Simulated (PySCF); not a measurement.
**doublet HNO− at 6 levels**

Aim: a comparison of 6 runs (UB3LYP/6-31G*, U-wB97X/def2-TZVPPD, UB2PLYP/def2-TZVPPD, UB3LYP/def2-TZVPPD, UCAM-B3LYP/def2-TZVPPD, UPBE0/def2-TZVPPD) of doublet HNO−. 

The calculation is run with PySCF 2.14.0.

5 further runs of the same task are left out: 5 set aside as unsound or not needed. Runs told in other sessions of the task aren't counted.

## 1. The structure to begin with

HNO−: 3 atoms, total charge -1, spin state doublet. As SMILES of the parent species, `N=O`. The shape is that of a GFN2-xTB optimisation. That shape belongs to the parent species and isn't relaxed for this state.

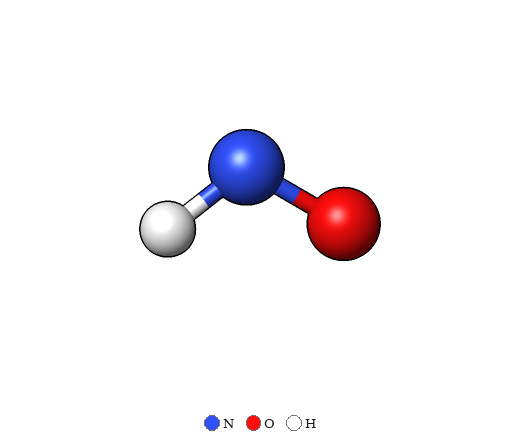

Viewed from a chosen angle; nitrogen blue, oxygen red, hydrogen white.

## 2. The energy at UB3LYP/6-31G(d) (spherical functions) (run 1)

File mol.xyz:

```xyz
3

N     -0.275940     0.297220    -0.114780
O      0.768580     0.418030     0.466150
H     -0.492640    -0.715240    -0.351380
```

File calc.py:

```python
from pyscf import gto, dft

mol = gto.M(
    atom='mol.xyz',
    charge=-1,
    basis='6-31g*',
    spin=1,
    max_memory=1860,
    verbose=3,
)

calc0 = dft.UKS(mol, xc='b3lyp')
calc0.conv_tol = 1e-10
calc0.grids.level = 5
calc0.kernel()
if not calc0.converged:
    calc0 = calc0.newton().run(calc0.mo_coeff, calc0.mo_occ)

e_tot = calc0.e_tot
print('Final energy', e_tot)
```

On the command line:

```
$ OMP_NUM_THREADS=1 python calc.py
```

Log:

```text
WARN: HOMO -0.156704047093233 >= LUMO -0.156704047093234

converged SCF energy = -130.43145992182  <S^2> = 0.7529832  2S+1 = 2.002981
Final energy -130.43145992181962
```

Wall time 4.5 s (1 thread of Arm Neoverse V1, shared host); peak memory 0.21 GiB.

## 3. A single-point energy at U-wB97X/def2-TZVPPD (run 2)

File input.py:

```python
from pyscf import gto, dft

mol = gto.Mole()
mol.atom = '''
N     -0.521451     0.561664    -0.216903
O      1.452406     0.789962     0.880896
H     -0.930955    -1.351608    -0.664012
'''
mol.verbose = 3
mol.spin = 1
mol.basis = 'def2-tzvppd'
mol.charge = -1
mol.unit = 'bohr'
mol.max_memory = 1860
mol.build()

calc0 = dft.UKS(mol)
calc0.xc = 'wb97x'
calc0.grids.level = 5
calc0.conv_tol = 1e-10
calc0.kernel()
if not calc0.converged:
    calc0 = calc0.newton().run(calc0.mo_coeff, calc0.mo_occ)

energy = calc0.e_tot
print('Final energy', energy)
```

On the command line:

```
$ OMP_NUM_THREADS=1 python input.py
```

Log:

```text
WARN: HOMO -0.137992925734579 >= LUMO -0.137992925734565

converged SCF energy = -130.496268972303  <S^2> = 0.75562377  2S+1 = 2.0056159
Final energy -130.49626897230286
```

It took 21 s on 1 thread of Arm Neoverse V1, shared host; peak memory 0.46 GiB.

Run 3 isn't shown in full; the table further down has it.

## 4. The energy at UB3LYP/def2-TZVPPD (run 4)

File calc.py:

```python
from pyscf import gto, dft

mol = gto.Mole()
mol.atom = '''
N     -0.521451     0.561664    -0.216903
O      1.452406     0.789962     0.880896
H     -0.930955    -1.351608    -0.664012
'''
mol.spin = 1
mol.charge = -1
mol.unit = 'bohr'
mol.verbose = 3
mol.basis = 'def2-tzvppd'
mol.max_memory = 1860
mol.build()

myscf = dft.UKS(mol, xc='b3lyp')
myscf.conv_tol = 1e-10
myscf.grids.level = 5
myscf.kernel()
if not myscf.converged:
    myscf = myscf.newton().run(myscf.mo_coeff, myscf.mo_occ)

e_final = myscf.e_tot
print('E = %.10f Eh' % e_final)
```

On the command line:

```
$ OMP_NUM_THREADS=1 python calc.py
```

Log:

```text
WARN: HOMO -0.161755286079881 >= LUMO -0.161755286079902

converged SCF energy = -130.537325101709  <S^2> = 0.7554117  2S+1 = 2.0054044
E = -130.5373251017 Eh
```

Wall time 16 s (1 thread of Arm Neoverse V1, shared host); peak memory 0.46 GiB.

Run 5 isn't shown in full; the table further down has it.

## 5. The energy at UPBE0/def2-TZVPPD (run 6)

File run.py:

```python
from pyscf import gto, dft

mol = gto.Mole()
mol.atom = '''
N     -0.521451     0.561664    -0.216903
O      1.452406     0.789962     0.880896
H     -0.930955    -1.351608    -0.664012
'''
mol.basis = 'def2-tzvppd'
mol.max_memory = 1860
mol.spin = 1
mol.charge = -1
mol.unit = 'bohr'
mol.verbose = 3
mol.build()

mf = dft.UKS(mol, xc='pbe0')
mf.grids.level = 5
mf.conv_tol = 1e-10
mf.kernel()
if not mf.converged:
    mf = mf.newton().run(mf.mo_coeff, mf.mo_occ)

etot = mf.e_tot
print('E(%s) = %.9f' % ('PBE0', etot))
```

On the command line:

```
$ OMP_NUM_THREADS=1 python run.py
```

Log:

```text
WARN: HOMO -0.155783445664724 >= LUMO -0.155783445664746

converged SCF energy = -130.389864476533  <S^2> = 0.75568659  2S+1 = 2.0056785
E(PBE0) = -130.389864477
```

Run time: 17 s. Hardware: 1 thread of Arm Neoverse V1, shared host; peak memory 0.46 GiB.

## 6. The series

```
run                                level  frozen core orbitals  energy (Eh)  HOMO energy (eV)  LUMO energy (eV)   ⟨S²⟩  wall time
  1  UB3LYP/6-31G* (spherical functions)                     –  -130.431460              4.56              8.77  0.753      4.5 s
  2                  U-wB97X/def2-TZVPPD                     –  -130.496269              0.18              7.27  0.756       21 s
  3                  UB2PLYP/def2-TZVPPD                     2  -130.441705              1.05              6.23  0.762       19 s
  4                   UB3LYP/def2-TZVPPD                     –  -130.537325              2.81              5.45  0.755       16 s
  5               UCAM-B3LYP/def2-TZVPPD                     –  -130.490047              1.11              6.23  0.756       23 s
  6                    UPBE0/def2-TZVPPD                     –  -130.389864              2.60              5.72  0.756       17 s
```

## 7. Outcome

| quantity | value |
| --- | --- |
| run 6: total energy | -130.38986 Eh |
| run 6: HOMO energy (highest over α and β) | 2.60 eV |
| run 6: LUMO energy (lowest over α and β) | 5.72 eV |
| run 6: ⟨S²⟩ | 0.756 |

Totals of different functionals can't be ranked against each other. In all runs the HOMO lies above zero, from self-interaction, a short basis or an electron that isn't bound. All runs together took 1.7 min, the longest 23 s.
